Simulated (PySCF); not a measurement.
# C3H6CuF3S: what the fields show

Input file:

```
{"job": {"kind": "uv", "xc": "wB97X-D", "basis": "def2-SVPD", "ip": false, "nstates": 15}, "charge": 0, "multiplicity": 1}
Cu     0.704595     0.332923    -0.981465
S      0.602577     0.267961     1.260053
C      0.220257    -1.467515     1.594094
C     -0.996447     1.044293     1.590771
H     -0.615101    -1.815966     0.971823
H     -0.011787    -1.594320     2.660835
H      1.121885    -2.044609     1.349274
H     -1.787000     0.604486     0.967845
H     -1.243541     0.941035     2.656825
H     -0.891006     2.109512     1.345082
C      0.718866     0.381639    -2.929339
F     -0.353039    -0.229492    -3.504214
F      1.798955    -0.216198    -3.497466
F      0.711366     1.642449    -3.440896
```

Run with:

```sh
OMP_NUM_THREADS=1 python probes_run.py task.json out
```

Geometry: PBE0-D3(BJ)/def2-SVP.

Theory: wB97X-D/def2-SVPD, SCF density, gas phase (PySCF 2.14.0).

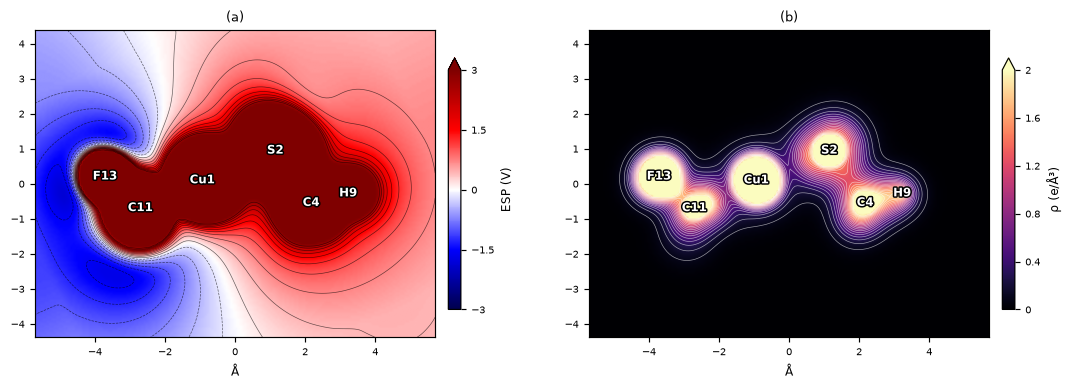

Figure 1. (a) electrostatic potential; (b) electron density on the plane of atoms Cu1, S2 and C4.

Q: Describe what can be read from this map.

A:
- The plane passes through Cu, S, C, H and F nuclei.
- C–F (1.36 Å): ρ is about 2.2 e/Å³ halfway, with its minimum of 1.7 e/Å³ about 0.5 Å from C.
- C–S (1.81 Å): ρ is about 1.3 e/Å³ halfway.
- C–Cu (1.95 Å): ρ is about 0.79 e/Å³ halfway.
- Cu–S (2.24 Å): the density is about 0.58 e/Å³ at the midpoint.
- C–H (1.10 Å): the density is about 1.9 e/Å³ at the midpoint.
- In this plane, outside the dense part of the molecule, the potential is most negative (−1.8 V) near F13.

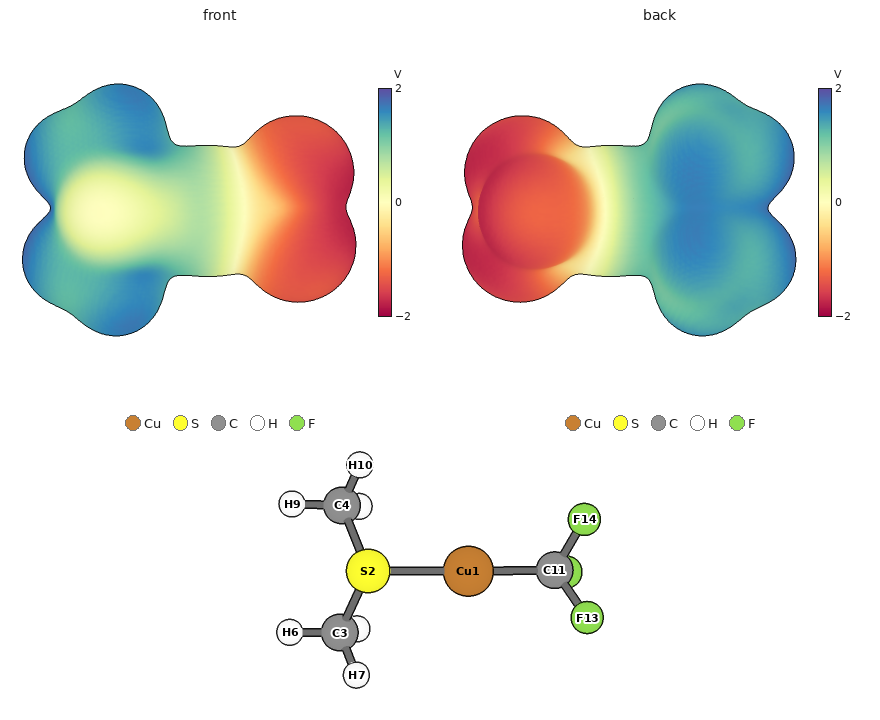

Figure 2. The electrostatic potential painted on the density surface at 0.002 e/bohr³, seen from the front and from behind; the colour scale runs from red (negative) to blue (positive). The bare structure is drawn below in the same view.

Q: Which sites attract a positive test charge, and which a negative one?

A: A positive charge is drawn to the negative regions and a negative charge to the positive ones. The most negative region (about −1.7 V) lies over F12, F13 and F14, the most positive (about +1.8 V) over H6 and H9.

The TDDFT wB97X-D/def2-SVPD run behind this (14 atoms in its input) took 3.2 min of wall time on one thread of AMD EPYC, with a peak memory of 1.2 GiB. The host was shared with other jobs, which can slow a run.
